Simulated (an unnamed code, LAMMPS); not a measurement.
liquid 62P2O5-12Al2O3-27MgO (mol %) at 3300 K: Lowdin charge (valence less population).

Level of theory: Kohn-Sham DFT, PBE, PAW (set soft_2), plane waves, in the unnamed code. Settings: cutoff 420 eV, 1×1×1 k-mesh, fixed occupations. One k-point samples the zone, so gaps and level spacings can miss the band edges. Only the Γ point is sampled in the main run, in a cell whose shortest periodic width is 12 Å.

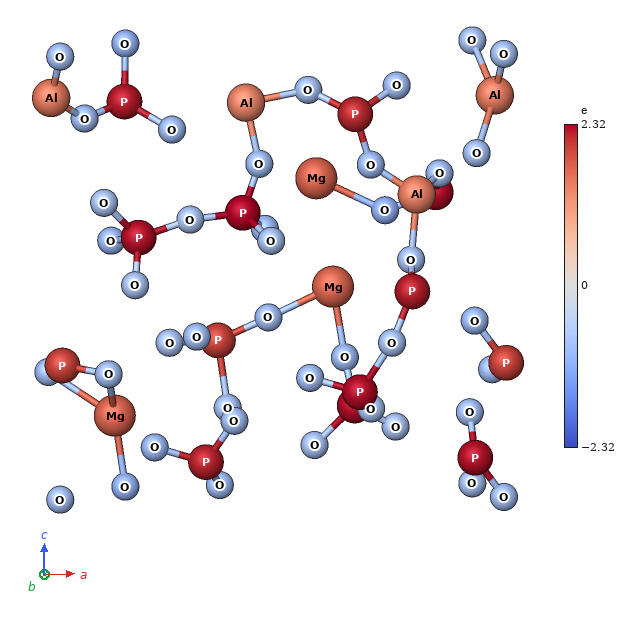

Atoms coloured by Lowdin charge (valence less population). Drawn is a slice 4 Å thick, seen along the normal of the ac plane. Bonds to atoms that aren't drawn are left out.

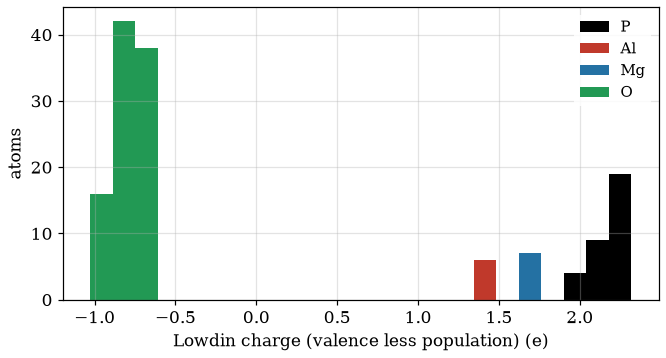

Lowdin charge (valence less population) as a stacked histogram.

Q: What are the main numbers here, and why do they look so?

Of the Lowdin charge (valence less population) by atom, the largest in size is 2.32 e, on P25; means by element: P 2.18, Al 1.40, Mg 1.65, O -0.80. Electrons move towards the most electronegative element, O, which turns negative.

These charges lack the spilled electrons, 0.095 e an atom on average. Lowdin charge (valence less population) by element, in e:

```csv
element,atoms,mean,spread (r.m.s.),least,largest
P,32,2.18,0.09,1.96,2.32
Al,6,1.40,0.04,1.35,1.44
Mg,7,1.65,0.01,1.64,1.67
O,96,-0.80,0.09,-1.03,-0.67
```

The atoms farthest from the mean of their element:

```
atom        x, y, z (Å)  Lowdin charge (valence less population) (e)
 O95  9.86, 11.43, 9.12                                        -1.03
 P15   4.58, 8.21, 4.27                                         1.96
 P13   0.11, 6.47, 3.74                                         1.97
 O52   9.26, 8.26, 7.88                                        -1.01
 P14   0.88, 0.21, 8.97                                         1.98
 O81   1.05, 9.85, 5.33                                        -0.99
O117   7.31, 9.94, 6.18                                        -0.97
O123  9.38, 11.17, 6.49                                        -0.97
```

Measured cost of this study's runs, whether or not they are used above (Mg7Al6P32O96, 141 atoms):

| program | run | level | charge | k-mesh | cutoff | hardware | runs | wall time |
| --- | --- | --- | --- | --- | --- | --- | --- | --- |
| unnamed code | SCF and DOS | PBE | 0 | 1×1×1 | 420 eV | 4 threads of Arm Neoverse N1, overloaded host | 1 | 6.1 min |
| unnamed code | SCF and DOS | PBE | 0 | 1×1×1 | 600 eV | 4 threads of Arm Neoverse N1, overloaded host | 1 | 9.1 min |
| unnamed code | SCF and DOS | r2SCAN | 0 | 1×1×1 | 500 eV | 4 threads of Arm Neoverse N1, overloaded host | 1 | 8.3 min |
| unnamed code | SCF and DOS | PBE, spin-polarised | +1 | 1×1×1 | 420 eV | 4 threads of Arm Neoverse N1, shared host | 1 | 8.2 min |
| unnamed code | SCF and DOS | PBE | 0 | 1×1×1 | 420 eV | 4 threads of Arm Neoverse N1, shared host | 2 | 2 to 2.4 min each |
| unnamed code | SCF and DOS | PBE, spin-polarised | 0 | 1×1×1 | 420 eV | 4 threads of Arm Neoverse N1, shared host | 1 | 2.6 min |
| unnamed code | SCF and DOS | PBE | 0 | 1×1×1 | 350 eV | 4 threads of Arm Neoverse N1, shared host | 1 | 98 s |
| unnamed code | SCF and DOS | r2SCAN | 0 | 1×1×1 | 500 eV | 4 threads of Arm Neoverse N1, shared host | 1 | 3.6 min |
| unnamed code | SCF and DOS | PBE | 0 | 2×2×2 | 420 eV | 4 threads of Arm Neoverse N1, shared host | 1 | 24 min |

[Logs are printed without paths, hosts, clocks, repeated set-up lines and the standing remarks that a program may print on its own settings, such as how far it seeks lower states.]

[Hosts, paths, dates, database ids (printed as entryN), source tags and the programs' standing remarks are cut or masked in the printed files.]
